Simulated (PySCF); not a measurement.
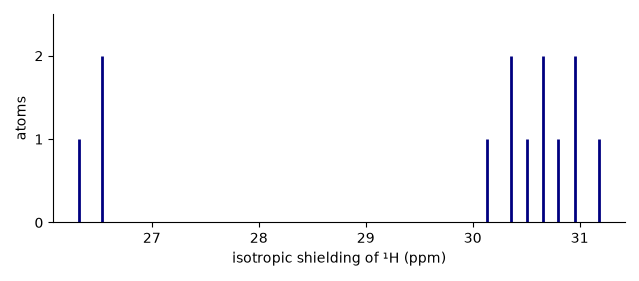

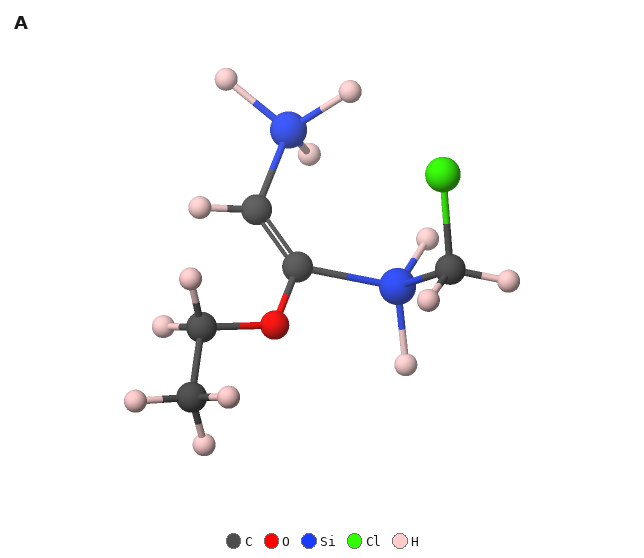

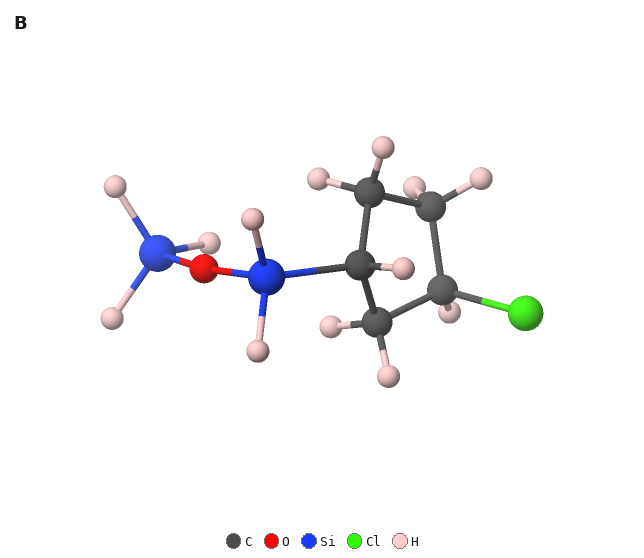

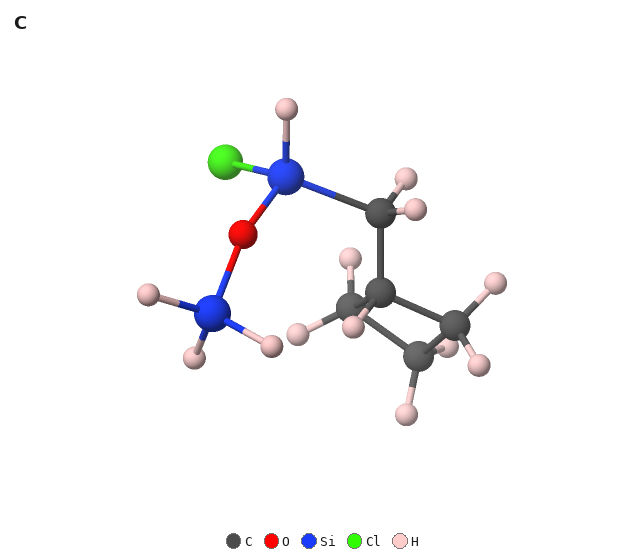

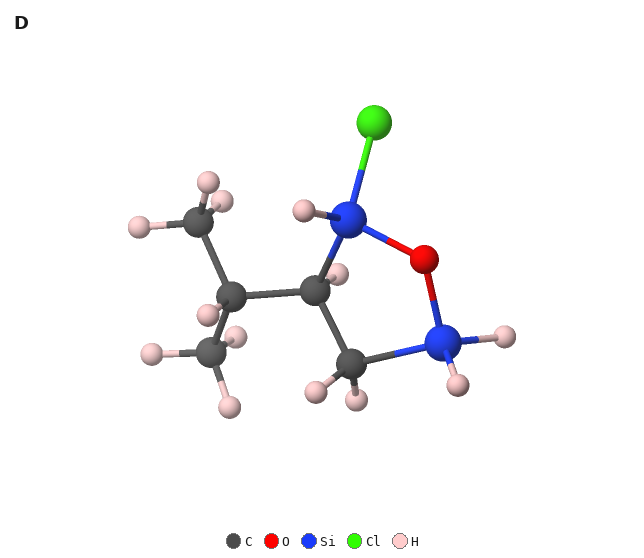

The sticks are computed shieldings of one of the molecules, for one fixed geometry (GFN2-xTB) with near-equal lines merged to their mean. Low shielding means a high chemical shift. Method: GIAO PBE0/pcSseg-1 NMR shielding, non-relativistic, gas phase (PySCF 2.14.0).

**Match the spectrum to a structure.**

D, `CC(C)[C@@H]1C[SiH2]O[Si@H]1Cl`. Its 13 H atoms give lines at 26.32, 26.53 (2 atoms), 30.14, 30.36 (2 atoms), 30.51, 30.65 (2 atoms), 30.80, 30.96 (2 atoms), 31.18 ppm.

The geometry is semi-empirical. Around Si such bond lengths and angles can be off by a tenth of an ångström or more and by several degrees, and values that hang on the shape move with them.

Run times: 4 timed runs behind this (PBE0/pcSseg-1 NMR shielding; inputs of 22 atoms) took 1.8 to 1.9 min of wall time each, on one thread of Arm Neoverse N1. The hosts were shared, so the times are rough.
